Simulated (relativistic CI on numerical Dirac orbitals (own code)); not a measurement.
```
atom Mo  Z=42  charge=3  electrons=39
nucleus A=98  rms_radius_fm=4.4091
hamiltonian dirac-coulomb  breit=on  qed=on  c_scale=1
orbitals kli  potential=per-configuration
slater_scale 0.7
correlation none
mixing on
configurations
  [Kr] 4d3
  [He] 2s2 2p5 3s2 3p6 3d10 4s2 4p6 4d4
end
absorption L2,3 T=10 lorentz=0.96 gauss=0.5
crystal_field Oh 10Dq=13500
```

Multiplet model: relativistic Dirac–Coulomb–Breit theory, one configuration a step, Slater integrals scaled by 0.7, 10 K, Voigt broadening (Lorentzian 0.96 eV, Gaussian 0.5 eV full widths), computed with a radial Dirac CI code. Dichroism is for the ground state at zero temperature, magnetised by an exchange field of 10 meV on Sz (linear: z less the mean of x and y).

The L₂,₃ X-ray absorption spectrum that results:

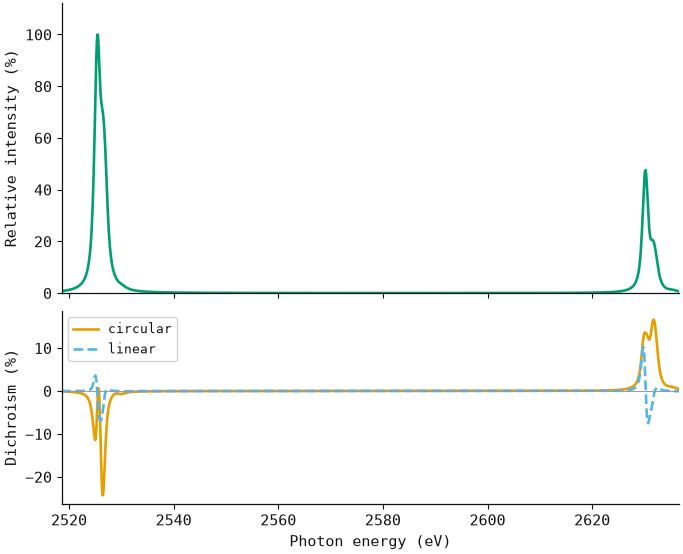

The main maxima lie at 2525.5 eV (100) and 2630.2 eV (48), heights in % of the largest; the centroid is at 2557.4 eV. The lower edge holds 0.70 of the intensity (branching ratio, edges parted at 2581 eV), and the core spin-orbit splitting of the orbitals is 109 eV. The ground state has S = 1.50. The circular dichroism (Δm = −1 less Δm = +1) is largest at 2526.4 eV, −24 % of the isotropic maximum; its integrals over the lower and upper edge are −0.037 and 0.050 of the sum over the three polarisations. The magnetised ground state has ⟨Lz⟩ = 0.22 and ⟨Sz⟩ = −1.49.

Caveat: free-ion energies, so absolute edge positions are off by a few eV from solids.
